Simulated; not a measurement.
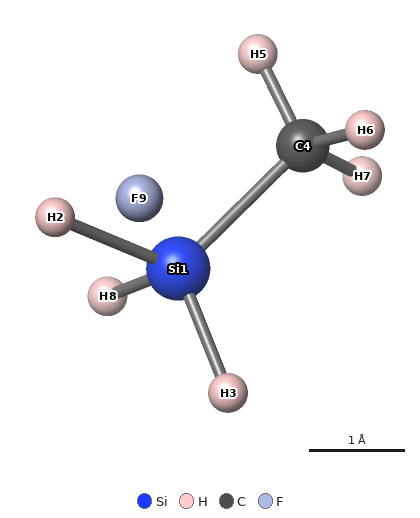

**Figure 1.** The input geometry (ball-and-stick view, seen at a tilt; atoms are numbered from 1 in the order of the input). Bond lengths as drawn: C–H 1.11 Å, C–Si 1.88 Å and H–Si 1.50 to 1.70 Å.

**Molecular dynamics, with input and output: CH$_{6}$FSi (part 1 of 5)**

System: CH$_{6}$FSi, multiplicity 2.
Method: UKS PBE/def2-SVP.

It belongs to a series of runs on one base structure; here: dynamics from the highest image of the converged band. Figures and captions count atoms from 1; the log counts them from 0 in places.

Output
```
Engine: dft, aarch64-unknown-linux-gnu
Functional definition: PBE
  parameter kappa = 0.804
  parameter beta = 0.06672455060314922
  exchange = pbe_x(kappa = kappa, mu = beta*pi^2/3)
  correlation = pbe_c(beta = beta)
850 factors; their error is unknown
mean field evaluation 1: about -11706.4308 eV, gradient 3.8e1 eV
mean field evaluation 2: about -11694.9578 eV, gradient 5.9e1 eV
mean field evaluation 4: about -11713.1440 eV, gradient 6.5e0 eV
mean field evaluation 8: about -11713.3085 eV, gradient 4.8e-2 eV
mean field evaluation 16: about -11713.2562 eV, gradient 1.5e-5 eV
mean field -11713.25623077 eV, -430.4542269506 hartree, gradient 1.5e-5 eV, S^2 0.751516; 0 other end points of the search recorded, 0 dependent functions left out
the calculation of the forces begins
reference -11713.25626308 eV, -430.4542281381 hartree; 18, 17 occupied and 58, 59 virtual orbitals, 850 factors
md step     0: t =     0.00 fs  T =   300.0 K  F+E_penalty+E_count = -11713.25623077 eV  E_kin = 0.271446 eV  conserved = -11712.98478477 eV  (27 SCF iters)
these checks for a lower state are left out or cut short: starts, cluster_reference, orbital_swaps, neighbouring_geometries, increment
850 factors; their error is unknown
mean field -11713.25371059 eV, -430.4541343355 hartree, gradient 1.3e-5 eV, S^2 0.751505; 0 other end points of the search recorded, 0 dependent functions left out
the calculation of the forces begins
reference -11713.25374295 eV, -430.4541355250 hartree; 18, 17 occupied and 58, 59 virtual orbitals, 850 factors
md step     1: t =     0.50 fs  T =   297.3 K  F+E_penalty+E_count = -11713.25371059 eV  E_kin = 0.268967 eV  conserved = -11712.98474340 eV  (31 SCF iters)
[... from here on the SCF iterations and repeated set-up lines of each step are left out, up to the last step ...]
md step     2: t =     1.00 fs  T =   289.7 K  F+E_penalty+E_count = -11713.24673682 eV  E_kin = 0.262086 eV  conserved = -11712.98465125 eV  (31 SCF iters)
md step     3: t =     1.50 fs  T =   278.7 K  F+E_penalty+E_count = -11713.23671747 eV  E_kin = 0.252183 eV  conserved = -11712.98453471 eV  (31 SCF iters)
md step     4: t =     2.00 fs  T =   266.4 K  F+E_penalty+E_count = -11713.22544971 eV  E_kin = 0.241024 eV  conserved = -11712.98442616 eV  (31 SCF iters)
md step     5: t =     2.50 fs  T =   254.5 K  F+E_penalty+E_count = -11713.21461416 eV  E_kin = 0.230260 eV  conserved = -11712.98435371 eV  (31 SCF iters)
md step     6: t =     3.00 fs  T =   244.3 K  F+E_penalty+E_count = -11713.20533469 eV  E_kin = 0.221002 eV  conserved = -11712.98433234 eV  (31 SCF iters)
md step     7: t =     3.50 fs  T =   236.0 K  F+E_penalty+E_count = -11713.19794036 eV  E_kin = 0.213580 eV  conserved = -11712.98436056 eV  (30 SCF iters)
md step     8: t =     4.00 fs  T =   229.4 K  F+E_penalty+E_count = -11713.19199151 eV  E_kin = 0.207570 eV  conserved = -11712.98442111 eV  (30 SCF iters)
md step     9: t =     4.50 fs  T =   223.3 K  F+E_penalty+E_count = -11713.18654662 eV  E_kin = 0.202059 eV  conserved = -11712.98448785 eV  (30 SCF iters)
md step    10: t =     5.00 fs  T =   216.7 K  F+E_penalty+E_count = -11713.18057018 eV  E_kin = 0.196036 eV  conserved = -11712.98453412 eV  (31 SCF iters)
md step    11: t =     5.50 fs  T =   208.7 K  F+E_penalty+E_count = -11713.17335358 eV  E_kin = 0.188814 eV  conserved = -11712.98453959 eV  (31 SCF iters)
md step    12: t =     6.00 fs  T =   199.3 K  F+E_penalty+E_count = -11713.16483251 eV  E_kin = 0.180336 eV  conserved = -11712.98449655 eV  (31 SCF iters)
md step    13: t =     6.50 fs  T =   189.3 K  F+E_penalty+E_count = -11713.15570668 eV  E_kin = 0.171294 eV  conserved = -11712.98441258 eV  (31 SCF iters)
md step    14: t =     7.00 fs  T =   180.1 K  F+E_penalty+E_count = -11713.14731206 eV  E_kin = 0.163001 eV  conserved = -11712.98431092 eV  (31 SCF iters)
md step    15: t =     7.50 fs  T =   173.5 K  F+E_penalty+E_count = -11713.14125060 eV  E_kin = 0.157026 eV  conserved = -11712.98422460 eV  (31 SCF iters)
md step    16: t =     8.00 fs  T =   171.0 K  F+E_penalty+E_count = -11713.13887288 eV  E_kin = 0.154688 eV  conserved = -11712.98418522 eV  (31 SCF iters)
md step    17: t =     8.50 fs  T =   173.1 K  F+E_penalty+E_count = -11713.14079200 eV  E_kin = 0.156582 eV  conserved = -11712.98420983 eV  (27 SCF iters)
md step    18: t =     9.00 fs  T =   179.4 K  F+E_penalty+E_count = -11713.14663070 eV  E_kin = 0.162340 eV  conserved = -11712.98429034 eV  (30 SCF iters)
md step    19: t =     9.50 fs  T =   188.7 K  F+E_penalty+E_count = -11713.15513526 eV  E_kin = 0.170736 eV  conserved = -11712.98439931 eV  (31 SCF iters)
md step    20: t =    10.00 fs  T =   199.1 K  F+E_penalty+E_count = -11713.16461138 eV  E_kin = 0.180113 eV  conserved = -11712.98449852 eV  (31 SCF iters)
md step    21: t =    10.50 fs  T =   208.8 K  F+E_penalty+E_count = -11713.17351487 eV  E_kin = 0.188959 eV  conserved = -11712.98455552 eV  (31 SCF iters)
md step    22: t =    11.00 fs  T =   217.1 K  F+E_penalty+E_count = -11713.18095732 eV  E_kin = 0.196402 eV  conserved = -11712.98455495 eV  (31 SCF iters)
md step    23: t =    11.50 fs  T =   223.7 K  F+E_penalty+E_count = -11713.18694898 eV  E_kin = 0.202447 eV  conserved = -11712.98450233 eV  (31 SCF iters)
md step    24: t =    12.00 fs  T =   229.8 K  F+E_penalty+E_count = -11713.19231588 eV  E_kin = 0.207896 eV  conserved = -11712.98442025 eV  (31 SCF iters)
md step    25: t =    12.50 fs  T =   236.5 K  F+E_penalty+E_count = -11713.19834855 eV  E_kin = 0.214008 eV  conserved = -11712.98434071 eV  (31 SCF iters)
md step    26: t =    13.00 fs  T =   245.4 K  F+E_penalty+E_count = -11713.20631724 eV  E_kin = 0.222026 eV  conserved = -11712.98429077 eV  (30 SCF iters)
md step    27: t =    13.50 fs  T =   257.2 K  F+E_penalty+E_count = -11713.21703582 eV  E_kin = 0.232749 eV  conserved = -11712.98428650 eV  (31 SCF iters)
md step    28: t =    14.00 fs  T =   272.2 K  F+E_penalty+E_count = -11713.23060751 eV  E_kin = 0.246280 eV  conserved = -11712.98432757 eV  (31 SCF iters)
md step    29: t =    14.50 fs  T =   289.6 K  F+E_penalty+E_count = -11713.24642385 eV  E_kin = 0.262025 eV  conserved = -11712.98439927 eV  (30 SCF iters)
md step    30: t =    15.00 fs  T =   308.2 K  F+E_penalty+E_count = -11713.26338918 eV  E_kin = 0.278910 eV  conserved = -11712.98447890 eV  (31 SCF iters)
md step    31: t =    15.50 fs  T =   326.8 K  F+E_penalty+E_count = -11713.28027565 eV  E_kin = 0.295733 eV  conserved = -11712.98454289 eV  (31 SCF iters)
md step    32: t =    16.00 fs  T =   344.3 K  F+E_penalty+E_count = -11713.29609692 eV  E_kin = 0.311524 eV  conserved = -11712.98457249 eV  (31 SCF iters)
md step    33: t =    16.50 fs  T =   360.1 K  F+E_penalty+E_count = -11713.31040860 eV  E_kin = 0.325851 eV  conserved = -11712.98455721 eV  (30 SCF iters)
md step    34: t =    17.00 fs  T =   374.6 K  F+E_penalty+E_count = -11713.32347440 eV  E_kin = 0.338978 eV  conserved = -11712.98449685 eV  (30 SCF iters)
md step    35: t =    17.50 fs  T =   388.9 K  F+E_penalty+E_count = -11713.33626106 eV  E_kin = 0.351856 eV  conserved = -11712.98440468 eV  (28 SCF iters)
md step    36: t =    18.00 fs  T =   404.4 K  F+E_penalty+E_count = -11713.35023463 eV  E_kin = 0.365931 eV  conserved = -11712.98430379 eV  (31 SCF iters)
md step    37: t =    18.50 fs  T =   423.0 K  F+E_penalty+E_count = -11713.36698510 eV  E_kin = 0.382761 eV  conserved = -11712.98422450 eV  (31 SCF iters)
md step    38: t =    19.00 fs  T =   446.0 K  F+E_penalty+E_count = -11713.38775312 eV  E_kin = 0.403559 eV  conserved = -11712.98419365 eV  (30 SCF iters)
md step    39: t =    19.50 fs  T =   473.9 K  F+E_penalty+E_count = -11713.41301411 eV  E_kin = 0.428790 eV  conserved = -11712.98422408 eV  (30 SCF iters)
md step    40: t =    20.00 fs  T =   506.2 K  F+E_penalty+E_count = -11713.44228519 eV  E_kin = 0.457978 eV  conserved = -11712.98430767 eV  (30 SCF iters)
md step    41: t =    20.50 fs  T =   541.4 K  F+E_penalty+E_count = -11713.47425573 eV  E_kin = 0.489838 eV  conserved = -11712.98441743 eV  (31 SCF iters)
md step    42: t =    21.00 fs  T =   577.7 K  F+E_penalty+E_count = -11713.50720842 eV  E_kin = 0.522690 eV  conserved = -11712.98451832 eV  (31 SCF iters)
md step    43: t =    21.50 fs  T =   613.4 K  F+E_penalty+E_count = -11713.53956987 eV  E_kin = 0.554991 eV  conserved = -11712.98457890 eV  (31 SCF iters)
md step    44: t =    22.00 fs  T =   647.4 K  F+E_penalty+E_count = -11713.57039010 eV  E_kin = 0.585805 eV  conserved = -11712.98458483 eV  (30 SCF iters)
md step    45: t =    22.50 fs  T =   679.7 K  F+E_penalty+E_count = -11713.59957577 eV  E_kin = 0.615035 eV  conserved = -11712.98454100 eV  (30 SCF iters)
md step    46: t =    23.00 fs  T =   711.0 K  F+E_penalty+E_count = -11713.62781875 eV  E_kin = 0.643350 eV  conserved = -11712.98446915 eV  (31 SCF iters)
md step    47: t =    23.50 fs  T =   742.5 K  F+E_penalty+E_count = -11713.65626189 eV  E_kin = 0.671862 eV  conserved = -11712.98440017 eV  (30 SCF iters)
md step    48: t =    24.00 fs  T =   775.5 K  F+E_penalty+E_count = -11713.68602865 eV  E_kin = 0.701668 eV  conserved = -11712.98436061 eV  (30 SCF iters)
md step    49: t =    24.50 fs  T =   810.6 K  F+E_penalty+E_count = -11713.71779329 eV  E_kin = 0.733426 eV  conserved = -11712.98436758 eV  (30 SCF iters)
md step    50: t =    25.00 fs  T =   847.8 K  F+E_penalty+E_count = -11713.75152007 eV  E_kin = 0.767099 eV  conserved = -11712.98442155 eV  (30 SCF iters)
md step    51: t =    25.50 fs  T =   886.3 K  F+E_penalty+E_count = -11713.78644905 eV  E_kin = 0.801940 eV  conserved = -11712.98450945 eV  (30 SCF iters)
md step    52: t =    26.00 fs  T =   924.7 K  F+E_penalty+E_count = -11713.82129714 eV  E_kin = 0.836686 eV  conserved = -11712.98461100 eV  (30 SCF iters)
md step    53: t =    26.50 fs  T =   961.4 K  F+E_penalty+E_count = -11713.85458231 eV  E_kin = 0.869878 eV  conserved = -11712.98470432 eV  (30 SCF iters)
md step    54: t =    27.00 fs  T =   994.9 K  F+E_penalty+E_count = -11713.88496865 eV  E_kin = 0.900197 eV  conserved = -11712.98477196 eV  (28 SCF iters)
md step    55: t =    27.50 fs  T =  1024.2 K  F+E_penalty+E_count = -11713.91154394 eV  E_kin = 0.926740 eV  conserved = -11712.98480417 eV  (30 SCF iters)
md step    56: t =    28.00 fs  T =  1049.0 K  F+E_penalty+E_count = -11713.93397350 eV  E_kin = 0.949172 eV  conserved = -11712.98480105 eV  (30 SCF iters)
md step    57: t =    28.50 fs  T =  1069.5 K  F+E_penalty+E_count = -11713.95249214 eV  E_kin = 0.967718 eV  conserved = -11712.98477394 eV  (30 SCF iters)
md step    58: t =    29.00 fs  T =  1086.4 K  F+E_penalty+E_count = -11713.96771419 eV  E_kin = 0.982969 eV  conserved = -11712.98474470 eV  (30 SCF iters)
md step    59: t =    29.50 fs  T =  1100.3 K  F+E_penalty+E_count = -11713.98028155 eV  E_kin = 0.995540 eV  conserved = -11712.98474107 eV  (30 SCF iters)
md step    60: t =    30.00 fs  T =  1111.4 K  F+E_penalty+E_count = -11713.99043686 eV  E_kin = 1.005652 eV  conserved = -11712.98478516 eV  (30 SCF iters)
md step    61: t =    30.50 fs  T =  1119.3 K  F+E_penalty+E_count = -11713.99768471 eV  E_kin = 1.012802 eV  conserved = -11712.98488236 eV  (30 SCF iters)
md step    62: t =    31.00 fs  T =  1122.5 K  F+E_penalty+E_count = -11714.00071244 eV  E_kin = 1.015696 eV  conserved = -11712.98501637 eV  (31 SCF iters)
md step    63: t =    31.50 fs  T =  1119.0 K  F+E_penalty+E_count = -11713.99765492 eV  E_kin = 1.012505 eV  conserved = -11712.98515015 eV  (31 SCF iters)
md step    64: t =    32.00 fs  T =  1106.8 K  F+E_penalty+E_count = -11713.98665455 eV  E_kin = 1.001412 eV  conserved = -11712.98524212 eV  (31 SCF iters)
md step    65: t =    32.50 fs  T =  1084.5 K  F+E_penalty+E_count = -11713.96650843 eV  E_kin = 0.981249 eV  conserved = -11712.98525946 eV  (31 SCF iters)
md step    66: t =    33.00 fs  T =  1052.1 K  F+E_penalty+E_count = -11713.93716983 eV  E_kin = 0.951978 eV  conserved = -11712.98519171 eV  (31 SCF iters)
md step    67: t =    33.50 fs  T =  1011.1 K  F+E_penalty+E_count = -11713.89991441 eV  E_kin = 0.914862 eV  conserved = -11712.98505203 eV  (31 SCF iters)
md step    68: t =    34.00 fs  T =   964.0 K  F+E_penalty+E_count = -11713.85712992 eV  E_kin = 0.872258 eV  conserved = -11712.98487239 eV  (31 SCF iters)
md step    69: t =    34.50 fs  T =   914.1 K  F+E_penalty+E_count = -11713.81182055 eV  E_kin = 0.827131 eV  conserved = -11712.98468980 eV  (30 SCF iters)
md step    70: t =    35.00 fs  T =   864.8 K  F+E_penalty+E_count = -11713.76702577 eV  E_kin = 0.782492 eV  conserved = -11712.98453365 eV  (30 SCF iters)
md step    71: t =    35.50 fs  T =   818.9 K  F+E_penalty+E_count = -11713.72535694 eV  E_kin = 0.740940 eV  conserved = -11712.98441740 eV  (29 SCF iters)
md step    72: t =    36.00 fs  T =   778.5 K  F+E_penalty+E_count = -11713.68877803 eV  E_kin = 0.704439 eV  conserved = -11712.98433870 eV  (29 SCF iters)
md step    73: t =    36.50 fs  T =   745.3 K  F+E_penalty+E_count = -11713.65863103 eV  E_kin = 0.674344 eV  conserved = -11712.98428665 eV  (28 SCF iters)
md step    74: t =    37.00 fs  T =   720.1 K  F+E_penalty+E_count = -11713.63580482 eV  E_kin = 0.651555 eV  conserved = -11712.98424953 eV  (31 SCF iters)
md step    75: t =    37.50 fs  T =   703.7 K  F+E_penalty+E_count = -11713.62092585 eV  E_kin = 0.636706 eV  conserved = -11712.98421999 eV  (31 SCF iters)
md step    76: t =    38.00 fs  T =   696.6 K  F+E_penalty+E_count = -11713.61448785 eV  E_kin = 0.630292 eV  conserved = -11712.98419585 eV  (29 SCF iters)
md step    77: t =    38.50 fs  T =   699.3 K  F+E_penalty+E_count = -11713.61689870 eV  E_kin = 0.632720 eV  conserved = -11712.98417878 eV  (31 SCF iters)
md step    78: t =    39.00 fs  T =   712.1 K  F+E_penalty+E_count = -11713.62845726 eV  E_kin = 0.644283 eV  conserved = -11712.98417380 eV  (31 SCF iters)
md step    79: t =    39.50 fs  T =   735.0 K  F+E_penalty+E_count = -11713.64927219 eV  E_kin = 0.665082 eV  conserved = -11712.98418987 eV  (31 SCF iters)
md step    80: t =    40.00 fs  T =   768.0 K  F+E_penalty+E_count = -11713.67912131 eV  E_kin = 0.694885 eV  conserved = -11712.98423598 eV  (31 SCF iters)
md step    81: t =    40.50 fs  T =   810.1 K  F+E_penalty+E_count = -11713.71727612 eV  E_kin = 0.732952 eV  conserved = -11712.98432403 eV  (30 SCF iters)
md step    82: t =    41.00 fs  T =   859.7 K  F+E_penalty+E_count = -11713.76232287 eV  E_kin = 0.777864 eV  conserved = -11712.98445906 eV  (30 SCF iters)
md step    83: t =    41.50 fs  T =   914.5 K  F+E_penalty+E_count = -11713.81208824 eV  E_kin = 0.827455 eV  conserved = -11712.98463342 eV  (31 SCF iters)
md step    84: t =    42.00 fs  T =   971.4 K  F+E_penalty+E_count = -11713.86376222 eV  E_kin = 0.878938 eV  conserved = -11712.98482439 eV  (30 SCF iters)
md step    85: t =    42.50 fs  T =  1027.0 K  F+E_penalty+E_count = -11713.91425382 eV  E_kin = 0.929255 eV  conserved = -11712.98499899 eV  (31 SCF iters)
md step    86: t =    43.00 fs  T =  1078.2 K  F+E_penalty+E_count = -11713.96070600 eV  E_kin = 0.975582 eV  conserved = -11712.98512431 eV  (29 SCF iters)
md step    87: t =    43.50 fs  T =  1122.7 K  F+E_penalty+E_count = -11714.00100681 eV  E_kin = 1.015827 eV  conserved = -11712.98517973 eV  (29 SCF iters)
md step    88: t =    44.00 fs  T =  1159.3 K  F+E_penalty+E_count = -11714.03411081 eV  E_kin = 1.048946 eV  conserved = -11712.98516491 eV  (29 SCF iters)
md step    89: t =    44.50 fs  T =  1188.0 K  F+E_penalty+E_count = -11714.06004904 eV  E_kin = 1.074949 eV  conserved = -11712.98509978 eV  (30 SCF iters)
md step    90: t =    45.00 fs  T =  1209.8 K  F+E_penalty+E_count = -11714.07962553 eV  E_kin = 1.094609 eV  conserved = -11712.98501685 eV  (32 SCF iters)
md step    91: t =    45.50 fs  T =  1225.6 K  F+E_penalty+E_count = -11714.09392150 eV  E_kin = 1.108973 eV  conserved = -11712.98494836 eV  (32 SCF iters)
md step    92: t =    46.00 fs  T =  1236.6 K  F+E_penalty+E_count = -11714.10380374 eV  E_kin = 1.118891 eV  conserved = -11712.98491253 eV  (28 SCF iters)
md step    93: t =    46.50 fs  T =  1243.0 K  F+E_penalty+E_count = -11714.10963039 eV  E_kin = 1.124718 eV  conserved = -11712.98491270 eV  (32 SCF iters)
md step    94: t =    47.00 fs  T =  1244.8 K  F+E_penalty+E_count = -11714.11122296 eV  E_kin = 1.126289 eV  conserved = -11712.98493383 eV  (31 SCF iters)
md step    95: t =    47.50 fs  T =  1241.3 K  F+E_penalty+E_count = -11714.10808420 eV  E_kin = 1.123129 eV  conserved = -11712.98495534 eV  (30 SCF iters)
md step    96: t =    48.00 fs  T =  1232.0 K  F+E_penalty+E_count = -11714.09971894 eV  E_kin = 1.114761 eV  conserved = -11712.98495749 eV  (31 SCF iters)
md step    97: t =    48.50 fs  T =  1216.8 K  F+E_penalty+E_count = -11714.08594111 eV  E_kin = 1.101012 eV  conserved = -11712.98492884 eV  (31 SCF iters)
md step    98: t =    49.00 fs  T =  1196.1 K  F+E_penalty+E_count = -11714.06707662 eV  E_kin = 1.082213 eV  conserved = -11712.98486391 eV  (31 SCF iters)
md step    99: t =    49.50 fs  T =  1170.7 K  F+E_penalty+E_count = -11714.04404647 eV  E_kin = 1.059281 eV  conserved = -11712.98476551 eV  (31 SCF iters)
md step   100: t =    50.00 fs  T =  1142.4 K  F+E_penalty+E_count = -11714.01831643 eV  E_kin = 1.033672 eV  conserved = -11712.98464481 eV  (31 SCF iters)
md step   101: t =    50.50 fs  T =  1113.1 K  F+E_penalty+E_count = -11713.99171089 eV  E_kin = 1.007189 eV  conserved = -11712.98452140 eV  (31 SCF iters)
md step   102: t =    51.00 fs  T =  1084.9 K  F+E_penalty+E_count = -11713.96609586 eV  E_kin = 0.981675 eV  conserved = -11712.98442092 eV  (31 SCF iters)
md step   103: t =    51.50 fs  T =  1059.4 K  F+E_penalty+E_count = -11713.94297787 eV  E_kin = 0.958610 eV  conserved = -11712.98436780 eV  (29 SCF iters)
md step   104: t =    52.00 fs  T =  1037.5 K  F+E_penalty+E_count = -11713.92313071 eV  E_kin = 0.938755 eV  conserved = -11712.98437544 eV  (30 SCF iters)
md step   105: t =    52.50 fs  T =  1018.9 K  F+E_penalty+E_count = -11713.90639758 eV  E_kin = 0.921960 eV  conserved = -11712.98443794 eV  (29 SCF iters)
md step   106: t =    53.00 fs  T =  1002.7 K  F+E_penalty+E_count = -11713.89178636 eV  E_kin = 0.907256 eV  conserved = -11712.98453010 eV  (29 SCF iters)
md step   107: t =    53.50 fs  T =   987.2 K  F+E_penalty+E_count = -11713.87786255 eV  E_kin = 0.893248 eV  conserved = -11712.98461458 eV  (31 SCF iters)
md step   108: t =    54.00 fs  T =   971.1 K  F+E_penalty+E_count = -11713.86331664 eV  E_kin = 0.878659 eV  conserved = -11712.98465794 eV  (31 SCF iters)
md step   109: t =    54.50 fs  T =   953.6 K  F+E_penalty+E_count = -11713.84748058 eV  E_kin = 0.862838 eV  conserved = -11712.98464301 eV  (30 SCF iters)
md step   110: t =    55.00 fs  T =   935.0 K  F+E_penalty+E_count = -11713.83058602 eV  E_kin = 0.846009 eV  conserved = -11712.98457739 eV  (30 SCF iters)
md step   111: t =    55.50 fs  T =   916.4 K  F+E_penalty+E_count = -11713.81364974 eV  E_kin = 0.829160 eV  conserved = -11712.98448970 eV  (28 SCF iters)
md step   112: t =    56.00 fs  T =   899.2 K  F+E_penalty+E_count = -11713.79803686 eV  E_kin = 0.813620 eV  conserved = -11712.98441645 eV  (31 SCF iters)
md step   113: t =    56.50 fs  T =   884.7 K  F+E_penalty+E_count = -11713.78489731 eV  E_kin = 0.800512 eV  conserved = -11712.98438533 eV  (30 SCF iters)
md step   114: t =    57.00 fs  T =   873.5 K  F+E_penalty+E_count = -11713.77473051 eV  E_kin = 0.790326 eV  conserved = -11712.98440453 eV  (31 SCF iters)
md step   115: t =    57.50 fs  T =   865.1 K  F+E_penalty+E_count = -11713.76725658 eV  E_kin = 0.782796 eV  conserved = -11712.98446052 eV  (31 SCF iters)
md step   116: t =    58.00 fs  T =   858.8 K  F+E_penalty+E_count = -11713.76161751 eV  E_kin = 0.777090 eV  conserved = -11712.98452737 eV  (32 SCF iters)
md step   117: t =    58.50 fs  T =   853.4 K  F+E_penalty+E_count = -11713.75677292 eV  E_kin = 0.772193 eV  conserved = -11712.98457959 eV  (32 SCF iters)
md step   118: t =    59.00 fs  T =   848.0 K  F+E_penalty+E_count = -11713.75190178 eV  E_kin = 0.767302 eV  conserved = -11712.98460013 eV  (32 SCF iters)
md step   119: t =    59.50 fs  T =   842.3 K  F+E_penalty+E_count = -11713.74667451 eV  E_kin = 0.762090 eV  conserved = -11712.98458407 eV  (32 SCF iters)
md step   120: t =    60.00 fs  T =   836.4 K  F+E_penalty+E_count = -11713.74134311 eV  E_kin = 0.756807 eV  conserved = -11712.98453595 eV  (32 SCF iters)
```

Time and hardware: the PBE/def2-SVP dynamics run behind this (9 atoms in its input) took 5.6 min on 2 threads of Arm Neoverse V1, with a peak memory of 0.16 GiB. Launch command: `dft run input.yaml --threads 2 --pin off --max-ram 3072MiB --backend cpu --events-out ev --progress --plain --runs-dir out`. The host was shared, so the time is rough. The program was a development build.
